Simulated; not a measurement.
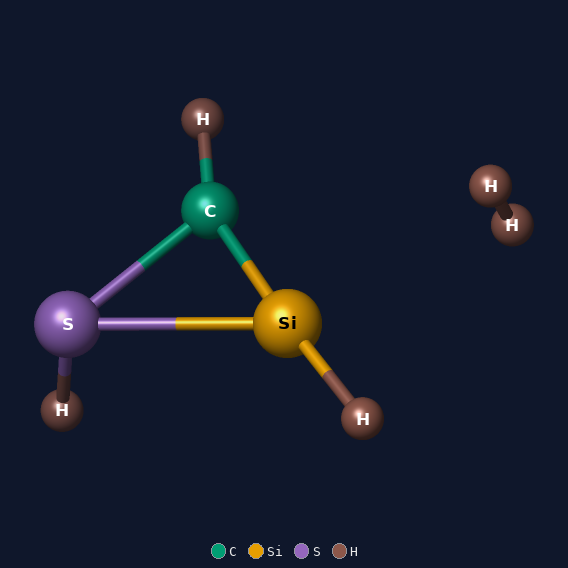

The species has charge +1 and is a spin singlet. The geometry was computed by an optimisation with PBE0-D4/def2-TZVP. No frequency run is at hand to confirm it as a minimum. Method: RKS PBE0-D4/def2-TZVPP.

Computed properties:

The species is CH5SSi(+).
- HOMO energy (Kohn–Sham orbital): −12.63 eV
- LUMO energy (Kohn–Sham orbital): −7.38 eV
- HOMO–LUMO gap: 5.25 eV
- dispersion correction: −12.1 kJ/mol

Timing: a run of the PBE0-D4/def2-TZVPP calculation behind this (8 atoms in its input) took 1.2 s (wall time) on 2 threads of Intel Xeon 6975P-C. The host was shared, and the program was a development build.
